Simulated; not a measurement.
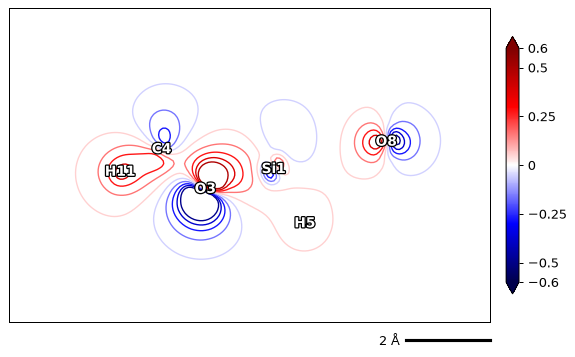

The picture shows: CH$_{6}$OSi···H$_{2}$O. The HOMO−1 on the plane of atoms Si1, O3 and C4 (values in Å⁻³ᐟ²; the overall sign is arbitrary).

The calculation used RKS PBE-D4/def2-SVP.

The calculation's input:

```
crystal:
  periodic: [false, false, false]
  atoms:
    - { symbol: Si, position_ang: [-0.558171, 0.15346, -0.041457] }
    - { symbol: H, position_ang: [0.60631, 0.488159, -0.849018] }
    - { symbol: O, position_ang: [-0.414711, -1.437454, 0.488062] }
    - { symbol: C, position_ang: [0.691859, -1.889276, 1.242211] }
    - { symbol: H, position_ang: [-1.805246, 0.169085, -0.868322] }
    - { symbol: H, position_ang: [-0.646387, 1.115784, 1.111512] }
    - { symbol: H, position_ang: [0.404253, 2.272047, -1.538599] }
    - { symbol: O, position_ang: [-0.410452, 2.806894, -1.572635] }
    - { symbol: H, position_ang: [1.668723, -1.590166, 0.790318] }
    - { symbol: H, position_ang: [0.671204, -1.506639, 2.291583] }
    - { symbol: H, position_ang: [0.667193, -2.999463, 1.285403] }
    - { symbol: H, position_ang: [-0.874575, 2.417568, -2.338859] }
basis:
  gaussian: { orbitals: def2-SVP }
hamiltonian:
  xc: pbe
  dispersion: d4
relax:
  f_tol: 0.03
  max_steps: 50
output:
  orbitals: {}
```

Run with:

```sh
dft run input.yaml --threads 2 --pin off --max-ram 3072MiB --backend cpu --events-out ev --progress --plain --runs-dir out
```

The fields are those of the run's last geometry, not of the input's.

Describe this orbital and give its energy.

Answer. It lies mainly on O3 (about 50 %), C4 (about 10 %), Si1 (about 10 %), O8 (about 10 %) and H11 (about 5 %). Its energy is −6.59 eV.

Time and hardware: the PBE-D4/def2-SVP relaxation behind this (12 atoms in its input) took 43 s on 2 threads of AMD EPYC 7R13 (Zen 3), with a peak memory of 0.16 GiB. The host was shared with other jobs. The program was a development build.
